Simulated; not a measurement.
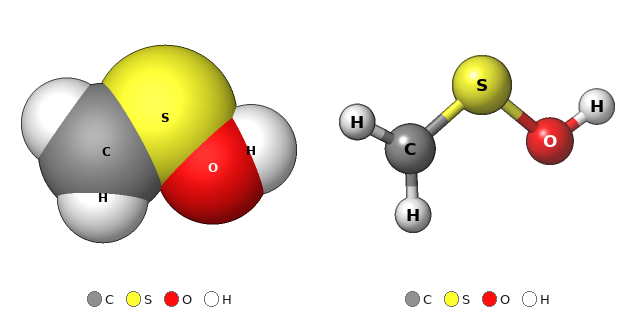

The same structure drawn twice, from different directions.

Charge +1, singlet. The computed structure is the end point of a PBE-D4/def2-SVP optimisation. No frequency run is at hand to confirm it as a minimum.

Identify the structure.

Formula CH3OS(+). This geometry has Cs symmetry. All atoms lie on one plane. Coordination: 1 C trigonal planar; 1 S bent; 1 O bent.

The calculation behind this (6 atoms in its input) took 7.5 s on 2 threads of AMD EPYC 7B13. The host was shared with other jobs. The program was a development build.
